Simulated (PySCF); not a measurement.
# HgMe2 (C2H6Hg): electronic structure

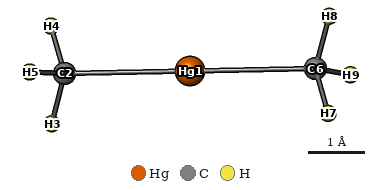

The molecule, with its atoms numbered as below. No frequency check shows the geometry to be a minimum.

Geometry (Å), atoms numbered from 1:

```
Hg1      0.0000    0.0003    0.0000
C2      -2.3477   -0.0013    0.0002
H3      -2.7308    0.8143   -0.6150
H4      -2.7308    0.1234    1.0131
H5      -2.7308   -0.9411   -0.3993
C6       2.3477   -0.0014    0.0002
H7       2.7308   -0.2098   -1.0000
H8       2.7308   -0.7624    0.6801
H9       2.7308    0.9689    0.3186
```

## 1. Bonding charge

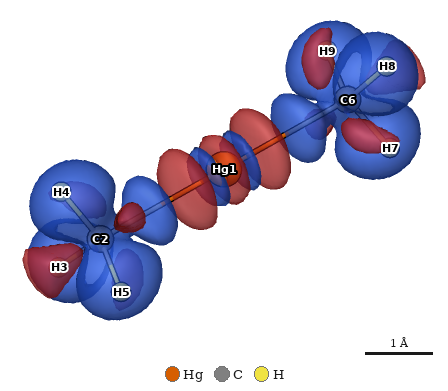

Deformation density (molecule less spherical, spin-averaged free atoms at the same positions), surfaces at ±0.04 e/Å³; blue: gain, red: loss.

Method: BLYP/def2-SVP; geometry: GFN2-xTB; program: PySCF. Core potentials replace the inner electrons of Hg; spin–orbit coupling isn't included.

**Describe the bonding that the map shows.**

C2–H4, C6–H8, C6–H9, C2–H5 and 2 more like them: +0.63 e/Å³ at the bond critical point (bond length 1.09 Å, Mayer order 1.0). Hg1–C6 and Hg1–C2: +0.08 e/Å³ at the bond critical point (bond length 2.35 Å, Mayer order 0.7). In all, 1.5 electrons gather in the regions of gain relative to the promolecule. A small or negative value marks a very polar bond, one between electron-rich atoms, whose free-atom densities already overlap strongly, a long bond to a heavier atom, or a closed-shell contact such as a hydrogen bond.

**Where do the Hirshfeld charges lie?**

The highest Hirshfeld charge is on Hg1 (+0.31 e), the lowest on C2 and C6 (−0.20 e).

```csv
atom,charge (e)
Hg1,+0.31
C2,−0.20
H3,+0.01
H4,+0.01
H5,+0.01
C6,−0.20
H7,+0.01
H8,+0.01
H9,+0.01
```

## 2. Bond critical points

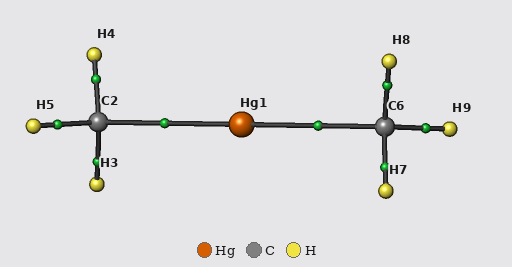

Molecular graph of the electron density (QTAIM): bond paths, bond critical points (green), ring points (magenta, if any); weak paths are dashed.

**How many critical points of each kind are there, and does the count close?**

9 nuclei, 8 bond, 0 ring and 0 cage critical points: 9 − 8 + 0 − 0 = 1, as the Poincaré–Hopf relation requires.

**What does the calculation give at each kind of bond critical point?**

```json
{"bond": "C2–H4 (6 alike)", "length (Å)": "1.090", "ρ (a.u.)": "0.271", "∇²ρ (a.u.)": "−0.98", "ε": "0.01", "H (a.u.)": "−0.289"}
{"bond": "Hg1–C6 (2 alike)", "length (Å)": "2.348", "ρ (a.u.)": "0.077", "∇²ρ (a.u.)": "+0.08", "ε": "0.00", "H (a.u.)": "−0.021"}
```

**What kind of interaction is C2–H4?**

Shared-shell (covalent): ρ = 0.271, ∇²ρ = −0.98, H = −0.289 a.u.

## 3. Local ionisation energy

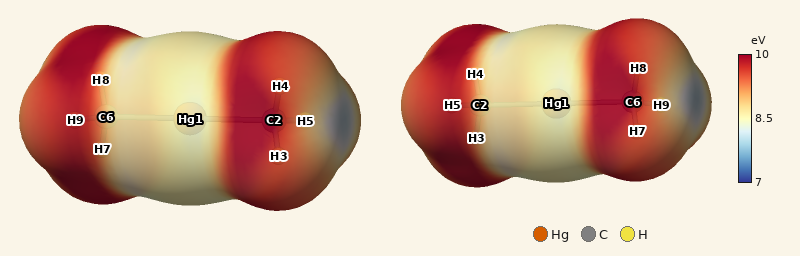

Average local ionisation energy on the surface of electron density 0.001 a.u. (back view left, front view right).

**Locate the minima of the map.**

The lowest value is 7.9 eV, near H4 (1.78 Å), H5 (1.85 Å) and C2 (1.96 Å), and at like points elsewhere. Further minima include 8.4 eV, off the Hg1–C6 bond (2.3 to 2.4 Å from its atoms), and at like points elsewhere. For comparison, the highest occupied orbital lies at −5.5 eV.

**What volume does the surface enclose, and what is the dipole moment?**

About 109 Å³; the dipole moment is 0.0 D.

## 4. Localised orbitals

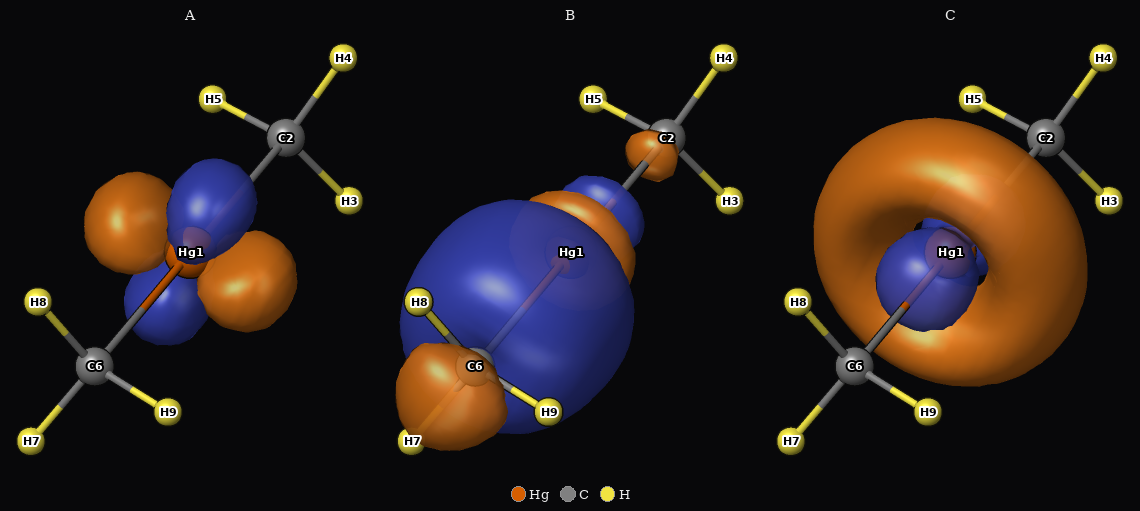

Pipek–Mezey orbitals, occupied; each surface holds about 80 % of the orbital's density. Energies are diagonal elements of the Fock matrix.

PySCF calculation, PBE/def2-SVPD, gas phase; geometry: GFN2-xTB. Core potentials replace the inner electrons of Hg; spin–orbit coupling isn't included.

**Name the orbitals, with their atomic make-up and energies.**

By panel:
- A: d orbital on Hg1 (Hg1 91 %, C6 4 %, C2 4 %; −10.6 eV)
- B: σ bond C6–Hg1 (C6 69 %, Hg1 28 %; −10.2 eV)
- C: mixed core and valence orbital on Hg1 (Hg1 92 %, C2 3 %, C6 3 %; −15.8 eV)

Timing: of two timed runs behind this (inputs of 9 atoms), the shorter needed 8.1 s of wall time and the longer 10 s, on one thread of Intel Xeon 6975P-C (Granite Rapids). The hosts were shared, so the times are rough.
